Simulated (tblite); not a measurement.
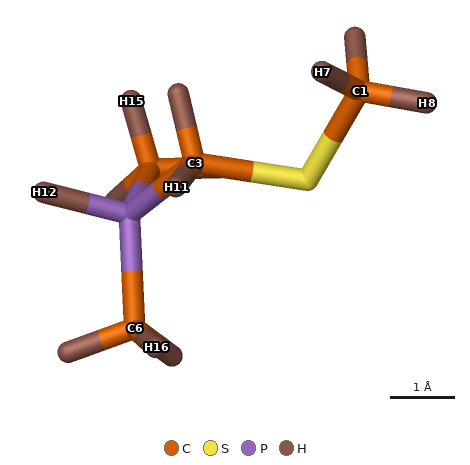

*The structure as given in the input (stick view, seen at a tilt; atoms are numbered from 1 in the order of the input).*

Bond lengths as drawn: C–H 1.09 to 1.12 Å, C–P 1.79 to 1.81 Å, C–S 1.83 to 1.84 Å and H–P 1.43 Å.

Geometry relaxation of C₄H₁₂PS (charge +1)

System: C₄H₁₂PS, charge +1, SMILES CSC[PH+](C)C.
Method: GFN2-xTB geometry optimisation, gas phase (tblite 0.8.0).

Input file
```
{"job": {"kind": "relax", "xc": "GFN2-xTB", "basis": "xTB"}, "charge": 1, "multiplicity": 1}
C      3.234100     0.209000     0.018800
S      1.586200    -0.335100    -0.584100
C      0.523900    -0.274500     0.901300
P     -1.226300    -0.091900     0.475500
C     -1.483300     1.464900    -0.370700
C     -1.916200    -1.519100    -0.381300
H      3.364700    -0.093800     1.070700
H      4.046300    -0.090600    -0.644600
H      3.178500     1.316300     0.032500
H      0.783400     0.596800     1.552900
H      0.643000    -1.180800     1.509500
H     -1.932200     0.007100     1.713400
H     -0.778700     1.608300    -1.222600
H     -2.536100     1.602800    -0.719100
H     -1.229800     2.284600     0.353800
H     -1.279800    -2.405100    -0.142200
H     -2.075100    -1.362100    -1.450400
H     -2.911500    -1.730400     0.080800
```

The first line tells a small driver script what to run in tblite; the rest is the geometry in Å.

Launched with:
```bash
OMP_NUM_THREADS=1 python <driver script> task.json out
```

What the program printed
```
step      E/eV     max force
  0    -544.35909    1.556
  1    -544.48972    0.774
  2    -544.53444    0.558
  3    -544.56024    0.357
  4    -544.58499    0.279
  5    -544.59381    0.223
  6    -544.59982    0.156
  7    -544.60406    0.160
  8    -544.60896    0.170
  9    -544.61512    0.230
 10    -544.62177    0.228
 11    -544.62686    0.199
 12    -544.63061    0.162
 13    -544.63446    0.181
 14    -544.63957    0.252
 15    -544.64596    0.258
 16    -544.65212    0.214
 17    -544.65645    0.176
 18    -544.65931    0.165
 19    -544.66121    0.121
 20    -544.66238    0.078
 21    -544.66329    0.080
 22    -544.66426    0.100
 23    -544.66549    0.106
 24    -544.66698    0.116
 25    -544.66871    0.130
 26    -544.67084    0.130
 27    -544.67377    0.159
 28    -544.67775    0.220
 29    -544.68231    0.204
 30    -544.68701    0.148
 31    -544.69176    0.186
 32    -544.69615    0.162
 33    -544.69979    0.185
 34    -544.70240    0.129
 35    -544.70336    0.183
 36    -544.70639    0.147
 37    -544.70907    0.099
 38    -544.71281    0.074
 39    -544.71459    0.090
 40    -544.71538    0.099
 41    -544.71649    0.074
 42    -544.71744    0.072
 43    -544.71852    0.069
 44    -544.71917    0.068
 45    -544.71972    0.061
 46    -544.72039    0.074
 47    -544.72120    0.069
 48    -544.72190    0.060
 49    -544.72238    0.059
 50    -544.72293    0.068
 51    -544.72372    0.091
 52    -544.72518    0.092
 53    -544.72645    0.110
 54    -544.72745    0.086
 55    -544.72820    0.065
 56    -544.72884    0.062
 57    -544.72936    0.053
 58    -544.72983    0.052
 59    -544.73023    0.051
 60    -544.73060    0.047
 61    -544.73101    0.048
 62    -544.73148    0.055
 63    -544.73196    0.052
 64    -544.73231    0.037
 65    -544.73260    0.035
 66    -544.73276    0.033
 67    -544.73291    0.029
 68    -544.73314    0.025
 69    -544.73340    0.031
 70    -544.73362    0.030
 71    -544.73380    0.027
 72    -544.73397    0.027
 73    -544.73419    0.029
 74    -544.73443    0.032
 75    -544.73468    0.036
 76    -544.73491    0.033
 77    -544.73515    0.029
 78    -544.73539    0.025
 79    -544.73556    0.023
 80    -544.73563    0.017
 81    -544.73567    0.013
 82    -544.73569    0.010
 83    -544.73572    0.010
```

Trajectory as extended XYZ (Å, eV, eV/Å), 6 of the 84 frames kept, from step=0 to step=83
```
18
Properties=species:S:1:pos:R:3:forces:R:3 step=0 energy=-544.35909
C     3.2341    0.2090    0.0188   -0.5210   1.1960   0.8480
S     1.5862   -0.3351   -0.5841    0.4030  -0.2500  -0.5680
C     0.5239   -0.2745    0.9013    0.2570   0.4190   1.0650
P    -1.2263   -0.0919    0.4755   -0.6220   0.2110   0.4760
C    -1.4833    1.4649   -0.3707    0.0420   1.2560  -0.1930
C    -1.9162   -1.5191   -0.3813   -0.4300  -0.8130   0.7110
H     3.3647   -0.0938    1.0707    0.1060  -0.2920  -0.6680
H     4.0463   -0.0906   -0.6446   -0.4930  -0.2620   0.2000
H     3.1785    1.3163    0.0325    0.1960  -0.4740  -0.1320
H     0.7834    0.5968    1.5529   -0.0280  -0.3880  -0.4450
H     0.6430   -1.1808    1.5095    0.0550  -0.0190  -0.0950
H    -1.9322    0.0071    1.7134    0.5400  -0.0880  -0.6810
H    -0.7787    1.6083   -1.2226   -0.5030  -0.3830   0.4050
H    -2.5361    1.6028   -0.7191    0.8100  -0.2110   0.2730
H    -1.2298    2.2846    0.3538   -0.3320  -0.5690  -0.4840
H    -1.2798   -2.4051   -0.1422   -0.3670   0.5610  -0.5120
H    -2.0751   -1.3621   -1.4504    0.3450  -0.0700   0.1600
H    -2.9115   -1.7304    0.0808    0.5400   0.1750  -0.3610
18
Properties=species:S:1:pos:R:3:forces:R:3 step=17 energy=-544.65645
C     3.0914    0.2357    0.0384    0.0580   0.0070  -0.0130
S     1.5022   -0.3527   -0.6154    0.1720  -0.0330  -0.0180
C     0.5469   -0.2672    0.9538   -0.0190   0.0230   0.0370
P    -1.2078   -0.0627    0.5561   -0.0790   0.0060  -0.0550
C    -1.4724    1.4615   -0.3623    0.0120   0.0500  -0.0200
C    -1.8621   -1.4765   -0.3516   -0.0470  -0.0820  -0.0660
H     3.2717   -0.2014    1.0163   -0.0390  -0.0420  -0.0520
H     3.8626   -0.0980   -0.6485   -0.0330   0.0070  -0.0560
H     3.0933    1.3211    0.0914   -0.0370  -0.0140   0.0010
H     0.8947    0.6013    1.5141   -0.0210   0.0770   0.0760
H     0.6993   -1.1731    1.5451    0.0090  -0.0490   0.0120
H    -1.8550    0.0214    1.7704   -0.0620   0.0010   0.0200
H    -0.8118    1.4667   -1.2327   -0.0140  -0.0490  -0.0030
H    -2.5086    1.5192   -0.6993    0.0310   0.0090   0.0480
H    -1.2377    2.3247    0.2602   -0.0350   0.0130   0.0170
H    -1.2611   -2.3676   -0.1833    0.0780  -0.0240   0.0660
H    -1.8704   -1.2620   -1.4200    0.0920   0.0560  -0.0380
H    -2.8841   -1.6842   -0.0389   -0.0660   0.0430   0.0460
18
Properties=species:S:1:pos:R:3:forces:R:3 step=33 energy=-544.69979
C     3.0771    0.1881   -0.0080   -0.0050   0.0250  -0.0400
S     1.4565   -0.4161   -0.5472   -0.0350  -0.0390   0.0640
C     0.5056   -0.2346    1.0364    0.1810   0.0270  -0.0270
P    -1.2427   -0.0436    0.5974    0.0520   0.0710  -0.0250
C    -1.4999    1.4699   -0.3391    0.0160   0.0650  -0.0750
C    -1.7747   -1.4636   -0.3675   -0.0400  -0.0290  -0.0280
H     3.4312   -0.3673    0.8569   -0.1150   0.0200  -0.0230
H     3.7489    0.0084   -0.8430   -0.0270   0.0270  -0.0130
H     3.0145    1.2551    0.1905    0.0420  -0.0470   0.0440
H     0.8687    0.6566    1.5525   -0.0240  -0.0080   0.0490
H     0.6602   -1.1233    1.6557   -0.0390   0.0570   0.0190
H    -1.9812    0.0138    1.7640    0.0570  -0.0250   0.0110
H    -0.8823    1.3990   -1.2389   -0.0340   0.0490   0.0040
H    -2.5499    1.5476   -0.6303    0.0700   0.0170   0.0360
H    -1.2074    2.3584    0.2255   -0.0520  -0.1170   0.0080
H    -1.2681   -2.3631   -0.0168   -0.0800  -0.0190   0.0070
H    -1.5103   -1.2947   -1.4139    0.0090  -0.0330   0.0350
H    -2.8549   -1.5844   -0.2800    0.0240  -0.0410  -0.0440
18
Properties=species:S:1:pos:R:3:forces:R:3 step=50 energy=-544.72293
C     3.0555    0.1629   -0.0432   -0.0170   0.0020  -0.0060
S     1.4204   -0.4483   -0.5110   -0.0080  -0.0060   0.0070
C     0.5075   -0.2035    1.0777   -0.0020   0.0140  -0.0270
P    -1.2304   -0.0436    0.5885   -0.0370   0.0390  -0.0420
C    -1.5039    1.4780   -0.3355   -0.0150   0.0380  -0.0010
C    -1.7247   -1.4779   -0.3770   -0.0230  -0.0140   0.0040
H     3.4739   -0.4664    0.7358    0.0010   0.0040   0.0160
H     3.6619    0.0907   -0.9414    0.0140   0.0170   0.0230
H     2.9808    1.1983    0.2751    0.0340   0.0000  -0.0050
H     0.8426    0.7149    1.5645    0.0500  -0.0080  -0.0060
H     0.6461   -1.0576    1.7463    0.0330   0.0130  -0.0180
H    -1.9885    0.0017    1.7432    0.0060  -0.0160  -0.0090
H    -0.9264    1.4485   -1.2623    0.0050  -0.0330   0.0440
H    -2.5627    1.5721   -0.5792    0.0010  -0.0250  -0.0030
H    -1.1986    2.3443    0.2521    0.0070  -0.0200   0.0140
H    -1.3831   -2.3954    0.1002   -0.0230  -0.0220   0.0580
H    -1.2700   -1.4126   -1.3665    0.0080   0.0240  -0.0180
H    -2.8092   -1.4997   -0.4731   -0.0330  -0.0090  -0.0310
18
Properties=species:S:1:pos:R:3:forces:R:3 step=66 energy=-544.73276
C     3.0655    0.1719   -0.0355    0.0050  -0.0030   0.0030
S     1.4389   -0.4136   -0.5632   -0.0120   0.0080  -0.0140
C     0.5189   -0.1928    1.0232    0.0140   0.0080   0.0020
P    -1.2351   -0.0558    0.5817    0.0040  -0.0060  -0.0050
C    -1.5143    1.4772   -0.3180   -0.0040  -0.0030   0.0020
C    -1.7551   -1.4912   -0.3691   -0.0040  -0.0160   0.0050
H     3.4403   -0.4684    0.7566    0.0160  -0.0030   0.0140
H     3.7107    0.0978   -0.9054   -0.0030  -0.0060  -0.0040
H     2.9997    1.2065    0.2880    0.0030   0.0030  -0.0070
H     0.8512    0.7341    1.4964    0.0030   0.0020   0.0330
H     0.6959   -1.0380    1.6932   -0.0030  -0.0100  -0.0140
H    -1.9589   -0.0290    1.7583    0.0020   0.0120  -0.0070
H    -0.9034    1.4618   -1.2231   -0.0100   0.0150   0.0060
H    -2.5648    1.5677   -0.5937    0.0000  -0.0160   0.0020
H    -1.2296    2.3292    0.3003   -0.0040   0.0050  -0.0190
H    -1.5199   -2.4036    0.1797   -0.0180  -0.0080   0.0000
H    -1.2203   -1.5019   -1.3208    0.0060   0.0140   0.0050
H    -2.8285   -1.4457   -0.5547    0.0050   0.0040  -0.0030
18
Properties=species:S:1:pos:R:3:forces:R:3 step=83 energy=-544.73572
C     3.0826    0.1777   -0.0359    0.0030   0.0030   0.0010
S     1.4448   -0.3631   -0.5777   -0.0070   0.0020  -0.0070
C     0.5277   -0.1946    1.0175    0.0040   0.0030  -0.0010
P    -1.2298   -0.0542    0.5866   -0.0030   0.0030  -0.0040
C    -1.5323    1.4701   -0.3204   -0.0010   0.0040   0.0000
C    -1.7611   -1.4884   -0.3604    0.0010   0.0040   0.0020
H     3.4365   -0.4705    0.7598   -0.0010  -0.0030   0.0020
H     3.7305    0.0838   -0.9021   -0.0030  -0.0010   0.0000
H     3.0429    1.2149    0.2837    0.0010  -0.0010   0.0030
H     0.8578    0.7132    1.5285    0.0030   0.0020   0.0030
H     0.7067   -1.0656    1.6533   -0.0040  -0.0030  -0.0030
H    -1.9433   -0.0156    1.7687   -0.0030  -0.0060  -0.0020
H    -0.9203    1.4686   -1.2244    0.0010  -0.0020   0.0010
H    -2.5843    1.5308   -0.5993    0.0000  -0.0020   0.0050
H    -1.2718    2.3331    0.2926    0.0030   0.0030  -0.0040
H    -1.5978   -2.4027    0.2102    0.0030   0.0000   0.0080
H    -1.1779   -1.5328   -1.2820    0.0030  -0.0040  -0.0080
H    -2.8197   -1.3983   -0.6047   -0.0010  -0.0010   0.0040
```

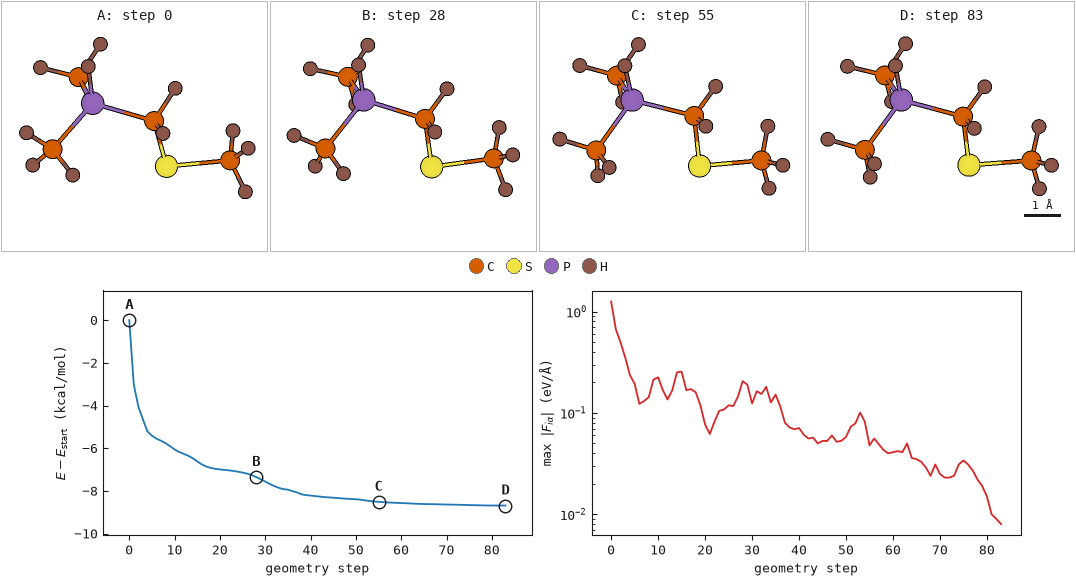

*Frames of the relaxation (ball-and-stick view, seen at a tilt) above the curves, on which the letters mark them (steps are counted from 0).*

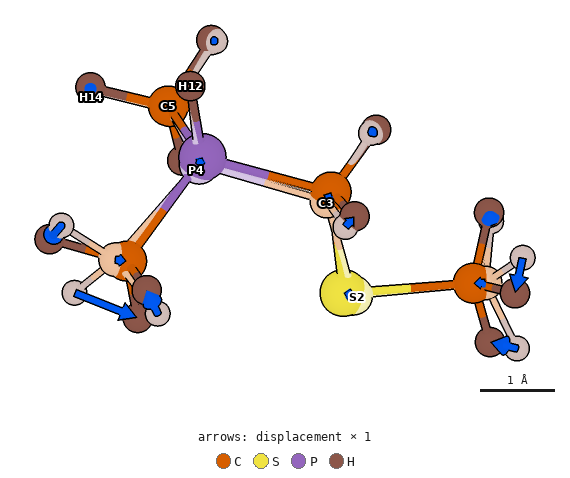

*Start (faint) and end (solid) with the displacements as blue arrows, at true length (ball-and-stick view, seen at a tilt). The two geometries are laid on each other by the best rigid fit.*

The atom that moves furthest after the best rigid fit is H17 (0.93 Å). Largest moves by element: H 0.93 Å, C 0.16 Å, S 0.14 Å, P 0.12 Å. Distances before and after: P4–H12 1.428 → 1.381 Å, C1–S2 1.837 → 1.808 Å, C3–H10 1.119 → 1.093 Å, C1–H9 1.109 → 1.086 Å. Among the angles that change: S2–C1–H8 112.8° → 106.0°, H7–C1–H9 105.6° → 111.5°, S2–C3–P4 112.0° → 106.4°. The energy falls by 8.69 kcal/mol in 83 geometry steps. Largest force component: 1.3 eV/Å at the start, 0.008 eV/Å at the end. (Atoms are counted from 1 in the order of the input.)

Results in brief

```tsv
quantity	value
outcome	converged
total energy	−544.7357 eV
hardware	1 CPU thread, shared host
wall time	0.56 s
peak memory	0.18 GiB
```

Hardware used: one thread of Arm Neoverse V1. The machine was shared with other jobs.
